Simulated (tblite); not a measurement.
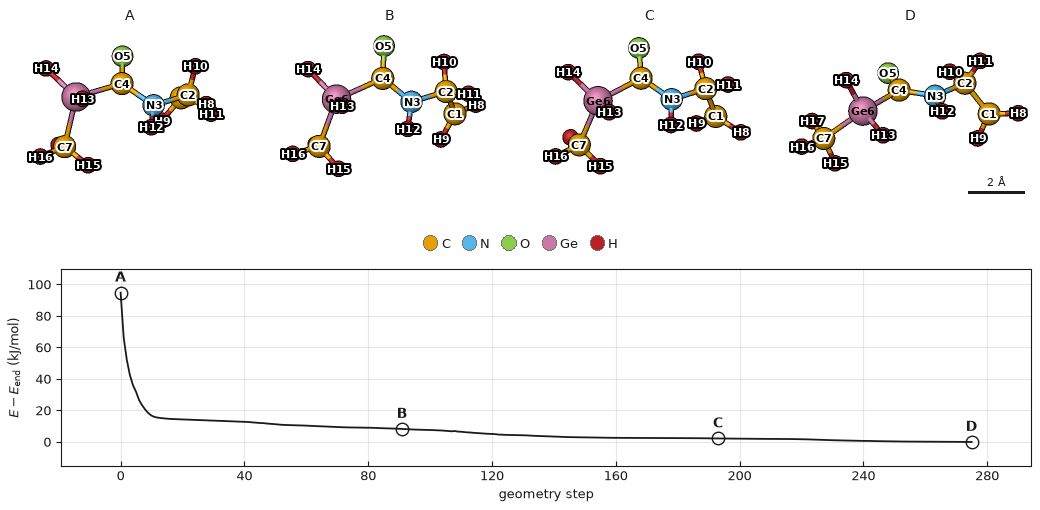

Frames of a relaxation of C$_{4}$H$_{10}$GeNO (multiplicity 2), marked on the history of the run. Style: ball-and-stick. Shown at a tilt.

Computed with GFN2-xTB geometry optimisation, gas phase (tblite). 

### Describe the path.

H11 moves most after the best rigid fit: 1.98 Å. Largest moves by element: H 1.98 Å, C 1.33 Å, O 0.89 Å, Ge 0.61 Å, N 0.42 Å. Near-neighbour distances that change, for instance: C4–Ge6 1.931 → 2.005 Å, N3–C4 1.411 → 1.338 Å, C4–O5 1.280 → 1.214 Å, C1–C2 1.515 → 1.462 Å. Bond angles that change, for instance: H8–C1–H9 107.1° → 118.8°, C2–C1–H9 108.3° → 119.6°, C2–C1–H8 112.7° → 121.5°. Among other motions, groups turn about C2–N3 by about 70°, C4–Ge6 by about 65°. After 275 geometry steps the energy has fallen by 94.8 kJ/mol. The run took 1.6 s on 1 thread of Arm Neoverse V2, on a shared host. From step 0 to 91: H9 moves most (0.98 Å), energy −86.6 kJ/mol. From step 91 to 193: H8 moves most (1.35 Å), energy −6.04 kJ/mol. From step 193 to 275: H13 moves most (1.17 Å), energy −2.21 kJ/mol.

```csv
step,"E − E(0), kJ/mol"
0,0.00
1,-28.62
2,-42.62
3,-52.37
4,-58.81
5,-63.05
6,-68.37
7,-71.70
8,-74.40
9,-76.59
10,-78.12
24,-80.87
38,-81.83
52,-83.93
66,-84.91
80,-85.78
94,-86.89
108,-87.89
122,-90.11
136,-91.10
149,-91.93
163,-92.22
177,-92.29
191,-92.58
205,-92.85
219,-93.06
233,-93.83
247,-94.38
261,-94.74
275,-94.83
```
